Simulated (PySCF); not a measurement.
**Run report: C₃H₅Cl, NMR shielding calculation**

The run: NMR shielding calculation of C₃H₅Cl. Method and program: GIAO B3LYP/pcSseg-1 NMR shielding, non-relativistic, IEF-PCM dichloromethane (PySCF 2.14.0).

The geometry comes from this level: GFN2-xTB, MD frame at 1885.5 fs, 300 K. Figures and captions count atoms from 1; the log counts them from 0 in places.

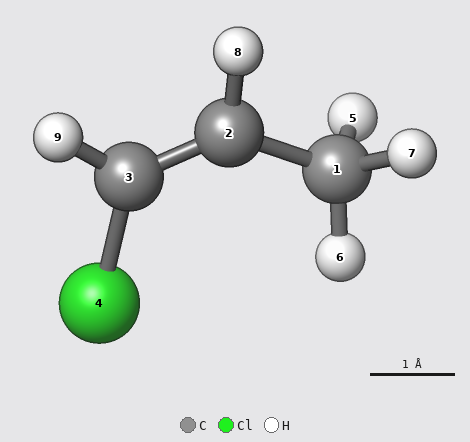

Figure 1. The structure (ball-and-stick view, seen at a tilt; atoms are numbered from 1 in the order of the input). Bond lengths as drawn: C–C 1.31 to 1.51 Å, C–Cl 1.70 Å and C–H 1.06 to 1.12 Å.

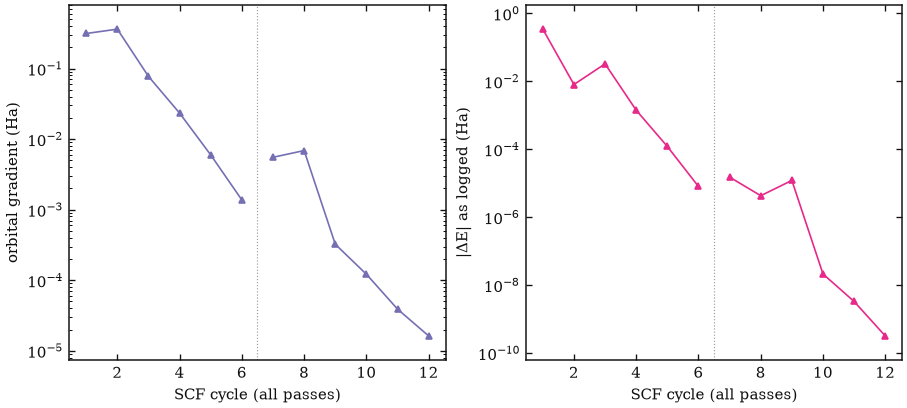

Figure 2. Convergence of the self-consistent field: orbital gradient and size of the energy change against the SCF cycle. The dotted line marks the change from a coarse to the final integration grid. The first 6 cycles use a coarse grid, the final grid takes over at cycle 7, and the field converges after 12 cycles in all.

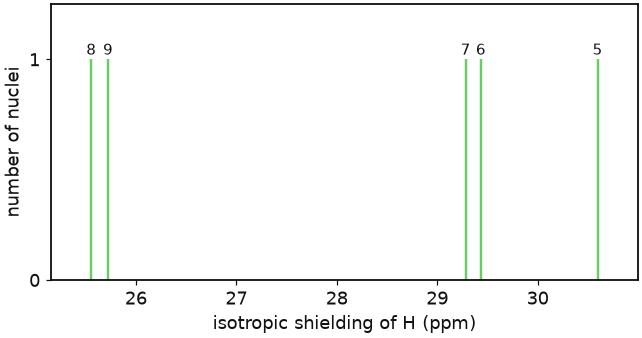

Figure 3. Isotropic shieldings of the hydrogen nuclei in this fixed geometry, labelled by atom number; shielding grows to the right, so chemical shift grows to the left. The least shielded is H8 (25.6 ppm), the most shielded H5 (30.6 ppm).

The input and output of the run follow.

Input:
```
{"job": {"kind": "nmr", "xc": "B3LYP", "basis": "pcSseg-1", "pop": false, "solvent": "dichloromethane"}, "charge": 0, "multiplicity": 1}
C     -0.203545    -0.121335    -2.582446
C     -0.412367    -1.012918    -1.378737
C      0.398689    -1.228951    -0.372148
Cl     1.795423    -0.319897    -0.021256
H      0.109741    -0.711081    -3.411138
H      0.515483     0.692743    -2.454900
H     -1.170298     0.330951    -2.935186
H     -1.289462    -1.649498    -1.491968
H      0.141864    -1.953574     0.386217
```

The first line tells a small driver script what to run in PySCF; the rest is the geometry in Å.

Launched with:
```bash
OMP_NUM_THREADS=1 python <driver script> task.json out
```

What the program printed:
```
coarse grid: 7984 points
cycle   1  E = -577.4399735031  dE =  3.429e-01  |g| = 3.135e-01  |ddm| = 2.643e+00
cycle   2  E = -577.4319417124  dE =  8.032e-03  |g| = 3.613e-01  |ddm| = 5.448e-01
cycle   3  E = -577.4645475362  dE = -3.261e-02  |g| = 7.724e-02  |ddm| = 3.121e-01
cycle   4  E = -577.4659496061  dE = -1.402e-03  |g| = 2.332e-02  |ddm| = 7.584e-02
cycle   5  E = -577.4660697603  dE = -1.202e-04  |g| = 5.954e-03  |ddm| = 1.960e-02
cycle   6  E = -577.4660777353  dE = -7.975e-06  |g| = 1.370e-03  |ddm| = 6.717e-03
final grid: 72232 points
cycle   7  E = -577.4929934720  dE = -1.505e-05  |g| = 5.521e-03  |ddm| = 1.427e-02
cycle   8  E = -577.4929892008  dE =  4.271e-06  |g| = 6.872e-03  |ddm| = 1.030e-02
cycle   9  E = -577.4930012297  dE = -1.203e-05  |g| = 3.232e-04  |ddm| = 6.083e-03
cycle  10  E = -577.4930012509  dE = -2.114e-08  |g| = 1.215e-04  |ddm| = 4.009e-04
cycle  11  E = -577.4930012542  dE = -3.272e-09  |g| = 3.893e-05  |ddm| = 1.073e-04
cycle  12  E = -577.4930012545  dE = -3.163e-10  |g| = 1.622e-05  |ddm| = 3.737e-05
converged SCF energy = -577.4930012545

GIAO shielding tensors (ppm)
atom      isotropic    diamagn.    paramagn.     s11        s22        s33       span
  0 C      165.006     243.812     -78.806    147.113    166.540    181.364     34.251
  1 C       44.767     252.581    -207.813    -70.398     54.323    150.378    220.776
  2 C       55.089     254.902    -199.813    -44.165     90.082    119.349    163.514
  3 Cl     784.476    1148.269    -363.793    565.057    828.654    959.717    394.660
  4 H       30.596      26.478       4.118     26.586     28.110     37.093     10.508
  5 H       29.435      29.560      -0.125     24.797     30.349     33.158      8.362
  6 H       29.283      27.131       2.152     25.489     26.903     35.456      9.967
  7 H       25.555      30.164      -4.608     23.203     25.422     28.040      4.837
  8 H       25.722      30.393      -4.671     20.849     27.639     28.679      7.830
```

Summary:

- outcome: converged
- total energy: −577.493001 hartree
- HOMO: −6.98 eV
- LUMO: 0.05 eV
- dipole moment: 2.05 D
- isotropic shielding, C: 44.8 to 165.0 ppm
- isotropic shielding, Cl: 784.5 ppm
- isotropic shielding, H: 25.6 to 30.6 ppm
- hardware: 1 CPU thread, shared host
- wall time: 4 s
- peak memory: 0.5 GiB

Hardware used: one thread of AMD EPYC 7B13. The machine was shared with other jobs.
